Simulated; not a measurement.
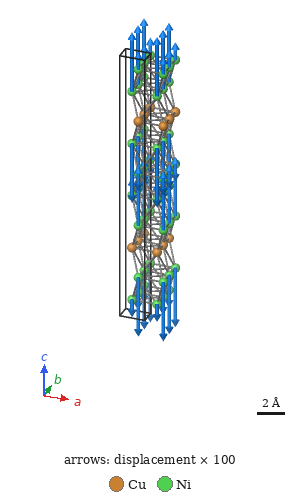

This is a relaxation of a crystal of CuNi4 (a generated structure, set up in P6_3/mmc) (coarse preliminary run). The starting structure is drawn; blue arrows show the displacements (the part carried along by the change of the cell is left out), 100 times their true length.

The picture is a ball-and-stick view of the cell of the calculation, repeated 2 × 3 × 1 with one cell outlined, seen slightly off an axis.

These are results of DFT PBE, scalar-relativistic, plane waves, PAW, not measurements.

Input file:
```yaml
crystal:
  lattice:
    - [2.47083485, 0.0, 0.0]
    - [-1.23541743, 2.13980575, 0.0]
    - [0.0, 0.0, 20.03647226]
  atoms:
    - { symbol: Cu, position: [0.66666667, 0.33333333, 0.75] }
    - { symbol: Cu, position: [0.33333333, 0.66666667, 0.25] }
    - { symbol: Ni, position: [0.66666667, 0.33333333, 0.15], spin: 2.0 }
    - { symbol: Ni, position: [0.66666667, 0.33333333, 0.35], spin: 2.0 }
    - { symbol: Ni, position: [0.66666667, 0.33333333, 0.55], spin: 2.0 }
    - { symbol: Ni, position: [0.66666667, 0.33333333, 0.95], spin: 2.0 }
    - { symbol: Ni, position: [0.33333333, 0.66666667, 0.05], spin: 2.0 }
    - { symbol: Ni, position: [0.33333333, 0.66666667, 0.45], spin: 2.0 }
    - { symbol: Ni, position: [0.33333333, 0.66666667, 0.65], spin: 2.0 }
    - { symbol: Ni, position: [0.33333333, 0.66666667, 0.85], spin: 2.0 }
basis:
  ecutwfc: 420
kpoints:
  mp_grid: { grid: [6, 6, 1] }
hamiltonian:
  xc: pbe
scf:
  occupations: { method: gaussian, width: 0.1 }
  lower_state_search: "off"
output:
  forces: true
  stress: true
  eigenvalues: true
  populations: true
magnetization:
  spin_polarized: true
relax:
  adjacent_minimum: "off"
  f_tol: 0.04
  max_steps: 70
  cell: { stress_tol: 0.4 }
```

Launched with:
```bash
dft run input.yaml --threads 1 --pin off --max-ram 2560MiB --backend cpu --events-out ev --progress --plain --runs-dir out
```

Q: Atoms of which element are displaced furthest, and by how much?

A: Nickel: up to 0.046 Å, against 0.000 Å for copper.

Q: Describe the change and its energy.

A: Over 3 accepted moves (4 points after the start) the energy falls by 18.6 meV per atom. Largest force component: 0.38 eV/Å at the start, 0.0068 eV/Å at the end. The pressure goes from 9.32 to −0.07 GPa. At 1 point the geometry stayed and the basis and grid were re-selected for the new cell (energy shift of 0.2 meV per atom at most each time). The largest moves relative to the cell, 0.046 Å, are those of Ni3, Ni4, Ni9 and Ni10. Ni10 goes along +c. Cu stays in place. The volume changes by +4.7 %, with a = b 2.471 → 2.494 Å (+0.9 %), c 20.036 → 20.592 Å (+2.8 %). Among the contacts that change: Cu1–Ni10 2.460 → 2.550 Å, Ni3–Ni7 2.460 → 2.486 Å, Ni10–Ni10 2.471 → 2.494 Å, Cu1–Cu1 2.471 → 2.494 Å. The space group stays P6_3/mmc (No. 194). Cost: 99 s on 1 thread of Arm Neoverse V1 (shared host), peak memory 0.54 GiB.

Limits of the set-up: the k-point mesh may be coarse for a cell with partly filled bands.
